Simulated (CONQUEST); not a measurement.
# Density-of-states run of GaH$_{2}$OF$_{3}$

System: GaH$_{2}$OF$_{3}$ (7 atoms in the cell).
Method: Kohn-Sham DFT of a periodic cell, PBE with D2, PseudoDojo NC PBE, no spin polarisation (CONQUEST 1.3).

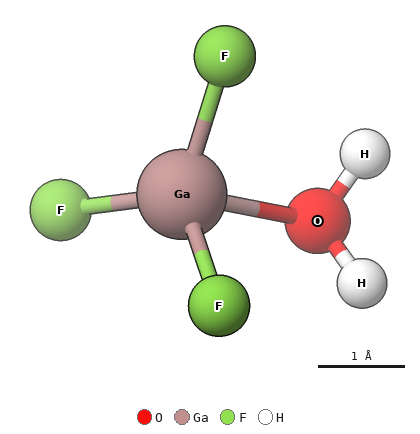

Fig. 1: The structure as given in the input (ball-and-stick view of the molecule without its box, seen at a tilt). An atom can appear more than once, as a periodic image. Bond lengths as drawn: F–Ga 1.74 to 1.75 Å, Ga–O 2.04 Å and H–O 0.97 Å.

### Input file
```
IO.Title GaH2OF3
IO.Coordinates coords.dat
IO.FractionalAtomicCoords T
IO.Iprint 2
IO.Iprint_init 1
General.NumberOfSpecies 4
General.PseudopotentialType hamann
General.DFT_D2 T
AtomMove.TypeOfRun static
AtomMove.CalcStress F
Grid.GridCutoff 80
DM.SolutionMethod diagon
Diag.MPMesh T
Diag.GammaCentred T
Diag.MPMeshX 1
Diag.MPMeshY 1
Diag.MPMeshZ 1
Diag.kT 0.00036749
minE.SCTolerance 1e-6
SC.MaxIters 100
IO.AtomChargeOutput T
IO.writeDOS T
IO.write_proj_DOS T
%block ChemicalSpeciesLabel
1 16.000 O
2 69.720 Ga
3 19.000 F
4 1.010 H
%endblock
```

Run as:
```bash
Conquest, then PostProcessCQ with the Process lines added to Conquest_input
```

### The program's output
```
Simulation cell dimensions:    22.6767 a0 x    22.6767 a0 x    24.5664 a0

      Atomic coordinates (a0)
         Atom         X         Y         Z  Species
            1   12.3588    9.1311   13.5665        1
            2   10.8021   11.8016   11.2546        2
            3   13.7156   12.6648    9.9366        3
            4    8.6394   10.2330    9.3445        3
            5    9.6402   13.6108   13.7744        3
            6   14.1658    9.1150   13.3069        4
            7   12.0493    9.6086   15.3013        4

         Monkhorst-Pack mesh:   1 x   1 x   1 gamma-centred
        This calculation includes non-local pseudopotentials,
         with a maximum core radius of      8.05697590

    Job title: GaH2OF3
    Job to be run: static calculation

    Ground state search:
      Support functions represented with PAO basis
      1:1 PAO to SF mapping
      Non-spin-polarised electrons
      Solving for the K matrix using diagonalisation
      Using Fermi-Dirac smearing

    Integration grid size:     96 x   96 x  100

    Integration grid spacing:  0.236 a0 x 0.236 a0 x 0.246 a0

    Number of species:  4
    --------------------------------------------------------
    |   #  mass (au)  Charge (e)  SF Rad (a0)  NSF  Label  |
    --------------------------------------------------------
    |   1     16.000       6.000        5.405   13  O      |
    |   2     69.720      13.000        8.353   18  Ga     |
    |   3     19.000       7.000        4.668   13  F      |
    |   4      1.010       1.000        7.124    5  H      |
    --------------------------------------------------------
          SCF tolerance:                 0.00000100
          SCF iterations:               100

    The functional used will be GGA PBE96

           radial cut-off to be used is taken to be max PAO cut-off radius for this species:    4.914330

           greatest ang. mom. for making density from PAOs:  2

           radial cut-off to be used is taken to be max PAO cut-off radius for this species:    8.056976

           greatest ang. mom. for making density from PAOs:  2

           radial cut-off to be used is taken to be max PAO cut-off radius for this species:    4.420713

           greatest ang. mom. for making density from PAOs:  2

           radial cut-off to be used is taken to be max PAO cut-off radius for this species:    6.727264

           greatest ang. mom. for making density from PAOs:  1
    Minimum blocs/proc is    14400. Maximum blocs/proc is    14400
    set_atom_dens: In set_atomic_density, electrons :      42.000000000000
 matrix_size & matrix_size_padH =           80          80

    Screened ion int: energy:    -136.591066527270 Ha

    new_SC_potl: Starting.  Tolerance:  0.10000E-05

    PulayMixSC: Starting Pulay mixing, A_up =  0.500 A_dn =  0.500
    PulayMixSC: Spin non-polarised calculation.
          Harris-Foulkes Energy            :      -168.300219311423859 Ha
          (TS=0 as O(N) or entropic contribution is negligible)
          DFT Total Energy                 :      -168.006250805717229 Ha
          Total number of electrons        :        42.000000000000256
    PulayMixSC: Pulay iteration     1 residual:              0.64244E-02
          Harris-Foulkes Energy            :      -168.189444219369761 Ha
          (TS=0 as O(N) or entropic contribution is negligible)
          DFT Total Energy                 :      -168.152498296814485 Ha
          Total number of electrons        :        42.000004282333634
    PulayMixSC: Pulay iteration     2 residual:              0.37806E-02
          Harris-Foulkes Energy            :      -168.175586431064715 Ha
          (TS=0 as O(N) or entropic contribution is negligible)
          DFT Total Energy                 :      -168.173711305560403 Ha
          Total number of electrons        :        42.000008336019178
    PulayMixSC: Pulay iteration     3 residual:              0.13699E-02
          Harris-Foulkes Energy            :      -168.174064597136493 Ha
          (TS=0 as O(N) or entropic contribution is negligible)
          DFT Total Energy                 :      -168.173731191861748 Ha
          Total number of electrons        :        42.000013502245416
    PulayMixSC: Pulay iteration     4 residual:              0.22541E-03
          Harris-Foulkes Energy            :      -168.173954092802205 Ha
          (TS=0 as O(N) or entropic contribution is negligible)
          DFT Total Energy                 :      -168.173942662433547 Ha
          Total number of electrons        :        42.000013693231459
    PulayMixSC: Pulay iteration     5 residual:              0.50319E-04
          Harris-Foulkes Energy            :      -168.173947596901172 Ha
          (TS=0 as O(N) or entropic contribution is negligible)
          DFT Total Energy                 :      -168.173945145016745 Ha
          Total number of electrons        :        42.000013596822981
    PulayMixSC: Pulay iteration     6 residual:              0.22940E-04
          Harris-Foulkes Energy            :      -168.173946770378564 Ha
          (TS=0 as O(N) or entropic contribution is negligible)
          DFT Total Energy                 :      -168.173946655466011 Ha
          Total number of electrons        :        42.000013599101024
    PulayMixSC: Pulay iteration     7 residual:              0.51825E-05
          Harris-Foulkes Energy            :      -168.173946739070004 Ha
          (TS=0 as O(N) or entropic contribution is negligible)
          DFT Total Energy                 :      -168.173946714996958 Ha
          Total number of electrons        :        42.000013598037086
    PulayMixSC: Pulay iteration     8 residual:              0.24341E-05
          Harris-Foulkes Energy            :      -168.173946731698265 Ha
          (TS=0 as O(N) or entropic contribution is negligible)
          DFT Total Energy                 :      -168.173946730782916 Ha
          Total number of electrons        :        42.000013598716791
    PulayMixSC: Pulay iteration     9 residual:              0.55900E-06
    PulayMixSC: Reached SCF tolerance of  0.55900E-06 after      9 iterations
      | Number of electrons      =        42.000014
      |* band energy as 2Tr[K.H] =       -25.012237828239293 Ha
      |  screened ion-ion energy =      -136.591066527269703 Ha
      |  Ha correction           =        -1.791532148440345 Ha
      |  XC correction           =        -4.775519244151059 Ha
      |* Harris-Foulkes energy   =      -168.173946731698265 Ha
      |* DFT total energy        =      -168.173946730782916 Ha
      |  estimated accuracy      =        -0.000000000915350 Ha
    get_E_and_F: Change in energy during last step of electronic optimisation:  0.73717E-08

    BIBLIOGRAPHY: Please consider citing the following references in the conquest.bib file

    CONQUEST:         Bowler2002pt, Miyazaki2004, Nakata2020
    Basis:            Bowler2019
    DM:               Bowler:2006xr
    Pseudopotentials: Hamann2013, Bowler2019
    XC functional:    Perdew1996
```

### File coords.dat
```
   22.6767134955     0.0000000000     0.0000000000
    0.0000000000    22.6767134955     0.0000000000
    0.0000000000     0.0000000000    24.5664396201
7
  0.5450000000   0.4026625000   0.5522384600 1 T T T
  0.4763500000   0.5204291700   0.4581307700 2 T T T
  0.6048333300   0.5584958300   0.4044769200 3 T T T
  0.3809833300   0.4512541700   0.3803769200 3 T T T
  0.4251166700   0.6002125000   0.5607000000 3 T T T
  0.6246833300   0.4019541700   0.5416692300 4 T T T
  0.5313500000   0.4237208300   0.6228538500 4 T T T
```

### File PostProcessCQ.log
```
CONQUEST charge density conversion and STM image simulation

D. R. Bowler (UCL) and A. Nakata (NIMS)

  Creating projected density of states (pDOS); also generating DOS

  Calculating density of states (DOS)
    Fermi level:     -0.19040 Ha   (=    -5.181 eV)
  Reading bands between   -0.100E+13Ha and    0.100E+13Ha
  Bands     1 to    80 were written out by CONQUEST
  DOS lower limit set by user:     -0.99040 Ha
  DOS upper limit set by user:      0.30960 Ha
  Sigma set by user:     0.003000 Ha
  Dividing DOS into   301 bins of width     0.004413 Ha
 iDOS_low is    4.0000000000000000
  DOS between      -1.002 Ha and Ef integrates to       34.002 electrons
  DOS between      -1.002 Ha and       0.322 Ha integrates to       59.652 electrons

  Calculating projected density of states (DOS)
    Resolving in l
    Producing pDOS for all atoms in cell
  Opening block file: hilbert_make_blk.dat
  Original run on        1 processors
  Results of integrating pDOS between      -1.002 and       0.322 Ha (electrons per atom).
       Atom       Total        l=0        l=1        l=2
          1       4.684      0.198      4.463      0.023
          2      11.359      0.541      0.669     10.149
          3       5.598      0.099      5.488      0.012
          4       5.587      0.106      5.469      0.013
          5       5.599      0.099      5.488      0.012
          6       0.587      0.530      0.057      0.000
          7       0.588      0.530      0.057      0.000
  Integrated pDOS:      34.002 electrons
```

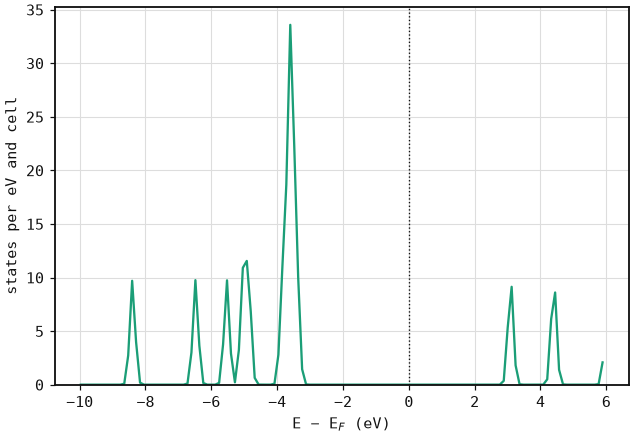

Fig. 2: Density of states from the levels on the mesh of the run, whose fine structure reflects that mesh, with energies from the Fermi level of the run. At the top of the window the curve may fall because the computed bands end.

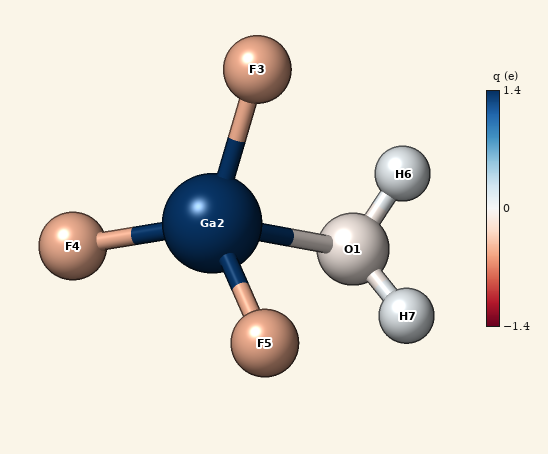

Fig. 3: Mulliken charges, as the colour of each atom (ball-and-stick view of the molecule without its box, seen at a tilt; atoms are numbered from 1 in the order of the input; Mulliken charges depend strongly on the basis). By element: O −0.10, Ga +1.37, F −0.49 to −0.47 and H +0.09 e.

### Summary

```tsv
quantity	value
outcome	converged
electrons treated	42
free energy	−4576.2462 eV
gap on the k-point mesh	6.50 eV
hardware	1 thread of Intel Xeon @ 2.50GHz (Skylake/Cascade Lake), 16 GiB of memory available, shared host
wall time	34 s
peak memory	0.52 GiB
```
